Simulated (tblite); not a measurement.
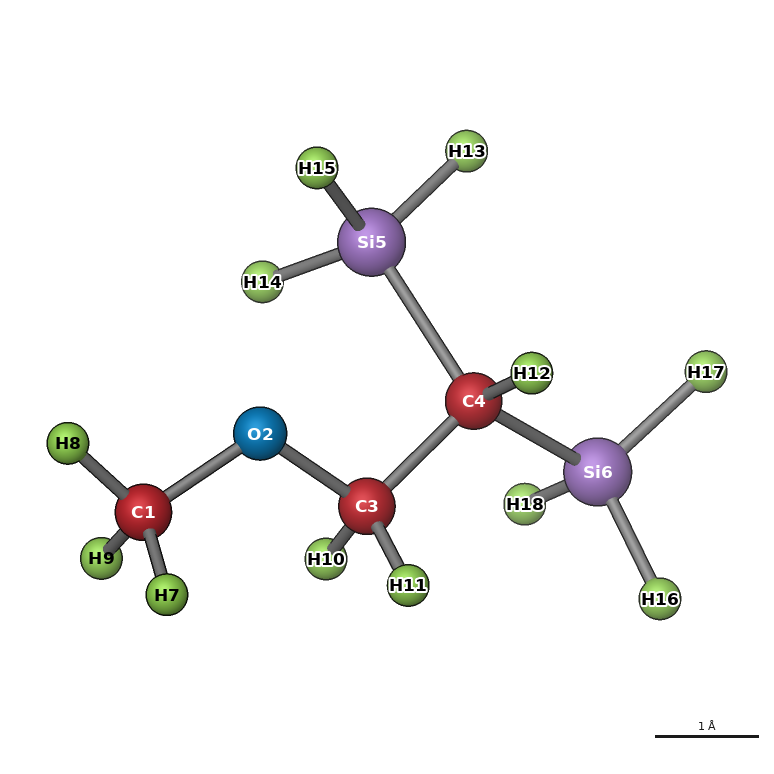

Atoms carry their numbers in the input. Computed geometry: GFN2-xTB optimisation. A GFN2-xTB frequency run at this geometry shows a minimum.

Give the bond lengths. Leave out bonds to hydrogen.

| bond | length (Å) | order |
| --- | --- | --- |
| C1–O2 | 1.401 | single |
| O2–C3 | 1.410 | single |
| C3–C4 | 1.516 | single |
| C4–Si5 | 1.912 | single |
| C4–Si6 | 1.895 | single |

Time and hardware: the GFN2-xTB harmonic vibrations run behind this (18 atoms in its input) took 0.63 s of wall time on one thread of Arm Neoverse V1, with a peak memory of 0.18 GiB. The host was shared with other jobs.
